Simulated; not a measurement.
# States layer by layer in 1T-PtTe₂ under alpha-In₂Se₃ ferroelectric layer

The density of states of 1T-PtTe₂ under alpha-In₂Se₃ ferroelectric layer, projected onto the atoms of each layer (PBE-D3(BJ), 12 × 12 k-points in the plane). Symbols along the top name the layers, the dashed line is the valence edge. The brightest or darkest 1 % of values share one colour.

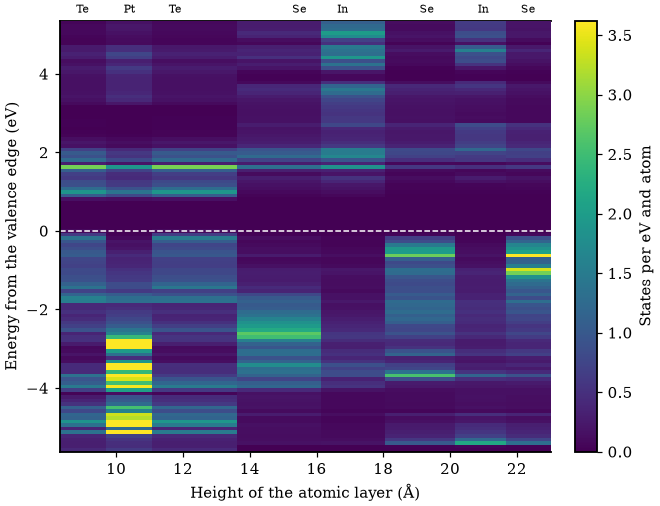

The lower sheet, 1T-PtTe₂, has hardly any states from −0.1 to 0.9 eV, the upper one, alpha-In₂Se₃ ferroelectric layer, from −0.2 to 1.2 eV. One pair of edges nearly coincides, so the kind of alignment isn't certain. Spin–orbit coupling is left out. Both sheets share one cell in the plane, so at least one of them is strained.

Values given without a source come from calculations.

Run time: 77 s on 4 threads of Intel Xeon at 2.50GHz (Skylake/Cascade Lake), shared host (SCF, bands and DOS, PBE-D3(BJ), In2Te2PtSe3, 8 atoms, k-mesh 12×12×1, cutoff 420 eV).
